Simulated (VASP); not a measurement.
**SiNi21 (slab): density, localisation and related maps**

```cif
data_structure
_symmetry_space_group_name_H-M 'P 1'
_symmetry_Int_Tables_number 1
_cell_length_a 4.3160
_cell_length_b 4.3160
_cell_length_c 25.2075
_cell_angle_alpha 90.000
_cell_angle_beta 90.000
_cell_angle_gamma 120.000
_cell_volume 406.65
loop_
_atom_site_label
_atom_site_type_symbol
_atom_site_fract_x
_atom_site_fract_y
_atom_site_fract_z
_atom_site_occupancy
Si1 Si 0.33333 0.33333 0.80938 1
Ni1 Ni 0.00000 0.00000 0.25786 1
Ni2 Ni 0.33333 0.66667 0.25786 1
Ni3 Ni 0.66667 0.33333 0.25786 1
Ni4 Ni 0.33333 0.33333 0.33857 1
Ni5 Ni 0.66667 0.00000 0.33857 1
Ni6 Ni 0.00000 0.66667 0.33857 1
Ni7 Ni 0.33333 0.99992 0.41915 1
Ni8 Ni 0.66675 0.66675 0.41915 1
Ni9 Ni 0.99992 0.33333 0.41915 1
Ni10 Ni 0.99986 0.99986 0.49996 1
Ni11 Ni 0.33333 0.66680 0.49996 1
Ni12 Ni 0.66680 0.33333 0.49996 1
Ni13 Ni 0.33333 0.33333 0.58008 1
Ni14 Ni 0.66667 0.00000 0.58068 1
Ni15 Ni 0.00000 0.66667 0.58068 1
Ni16 Ni 0.33333 0.00235 0.66088 1
Ni17 Ni 0.66432 0.66432 0.66088 1
Ni18 Ni 0.00235 0.33333 0.66088 1
Ni19 Ni 0.99672 0.99672 0.74259 1
Ni20 Ni 0.33333 0.66995 0.74259 1
Ni21 Ni 0.66995 0.33333 0.74259 1
```

Spin-polarised.

Computed with Kohn-Sham DFT of a periodic cell, PBE, VASP PAW PBE potentials, recommended in VASP.

In a PAW calculation such maps are meaningful between the atoms, not at the nuclei.

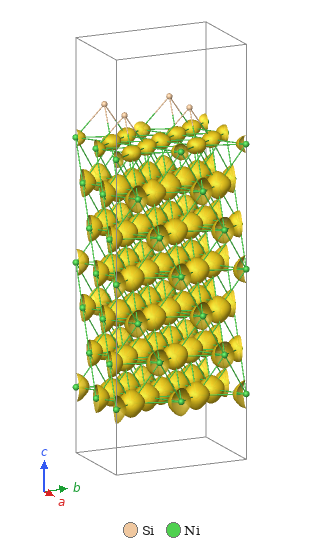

Figure 1. Isosurface of the spin density at +0.2 e/Å³ (yellow), seen slightly off an axis. Sticks mark near contacts.

Question: Where is the spin, and how is it ordered?

Answer: The spin density sits on Ni: +0.7 μB (×18) in one cell of 22 atoms, with smaller moments on other sites: Ni (up to +0.24 μB): parallel moments (a ferromagnetic arrangement) in this solution. The cell of the calculation (22 atoms) carries 12.2 μB of net spin moment.

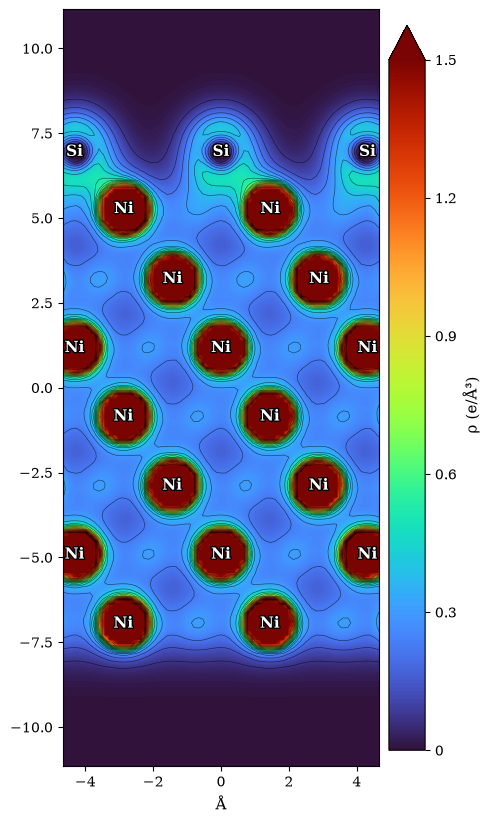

Figure 2. Valence charge density (pseudo) on the (100) plane of the calculation cell, a cut from vacuum to vacuum.

Question: What do the fields say about this system?

Answer:
- Atoms in the plane: Si and Ni.
- Si–Ni (2.22 Å): the density is about 0.53 e/Å³ at the midpoint.
- Ni–Ni (2.49 Å): ρ at the midpoint is about 0.31 e/Å³.
- The density dies away to nearly zero in the vacuum.

Cost: the PBE single point behind this (22 atoms in its input) took 41 min of wall time on 8 MPI ranks of Intel Xeon Platinum 8375C (Ice Lake). Command: `mpirun -np 8 vasp_std > vasp.out`. The host was shared, so the time is rough.
